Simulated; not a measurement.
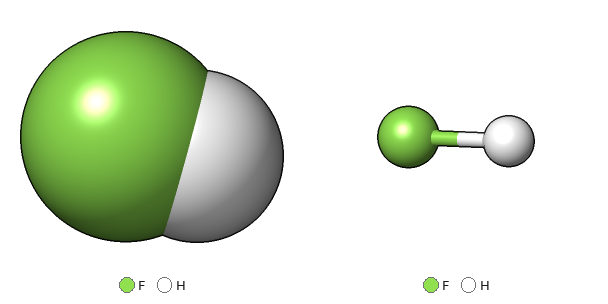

Simulated data, not a measurement (program: the program).

Two views of one molecule.

What does the picture show?

The molecule is HF. The point group is C∞v.

Cost: the PBE0-D4/def2-TZVP relaxation behind this (2 atoms in its input) took 0.5 s (wall time) on 2 threads (processor not recorded). The program was a development build.
